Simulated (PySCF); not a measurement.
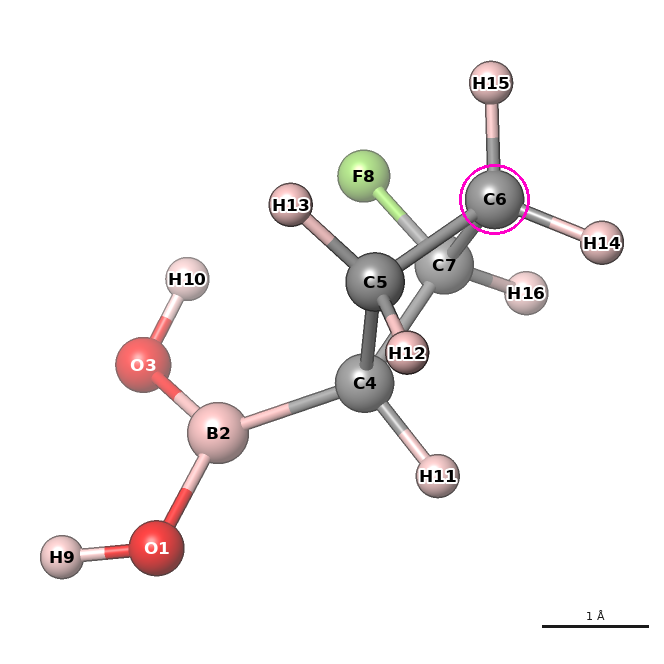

Orthographic view. Distant atoms are faded towards the background colour. Geometry: a frame of a GFN2-xTB molecular-dynamics simulation, not a minimum.

Q: Which atoms are bonded to the circled atom?

A: The circled atom is C6; it is bonded to C5, C7, H14, H15.

Q: Of B2 and O3, which is nearer the viewer?

A: B2; the bond to O3 points away from the viewer, so it looks shorter than its 1.39 Å.

Q: Which atom is nearest the viewer?

A: H12, 2.1 Å in front of the mean position.

Cost: the PBE0/pcSseg-1 NMR shielding run behind this (16 atoms in its input) took 61 s on one thread (processor not recorded).
